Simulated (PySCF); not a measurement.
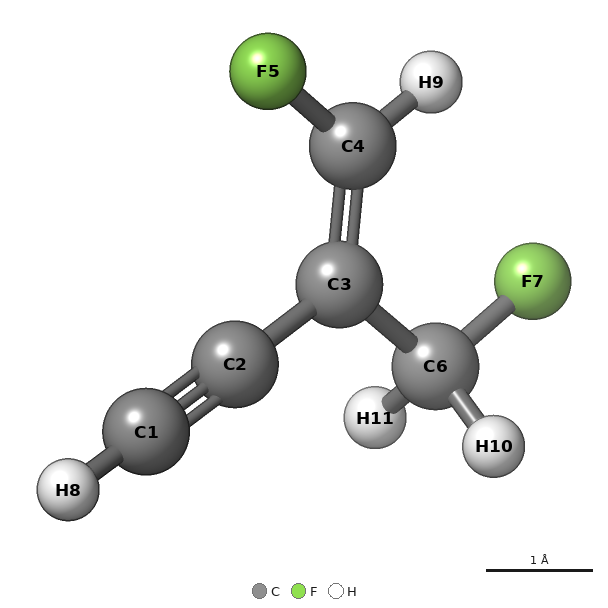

The view is orthographic, and the bar gives the scale. Geometry: an end point of a reaction path computed with GFN2-xTB.

Give an XYZ file in the frame of the picture: x to the right, y up, z towards the viewer, origin at the mean of the atomic positions.

```xyz
11
C5H4F2
C   -1.79  -1.18   1.24
C   -0.94  -0.54   0.67
C    0.05   0.22   0.01
C    0.18   1.53   0.16
F   -0.63   2.24   0.96
C    0.96  -0.56  -0.90
F    1.89   0.25  -1.50
H   -2.53  -1.73   1.73
H    0.92   2.14  -0.33
H    1.51  -1.32  -0.33
H    0.39  -1.05  -1.70
```

The PBE0/pcSseg-1 NMR shielding run behind this (11 atoms in its input) took 16 s of wall time on one thread of Intel Xeon Platinum 8488C, with a peak memory of 0.67 GiB. The host was shared, so the time is rough.
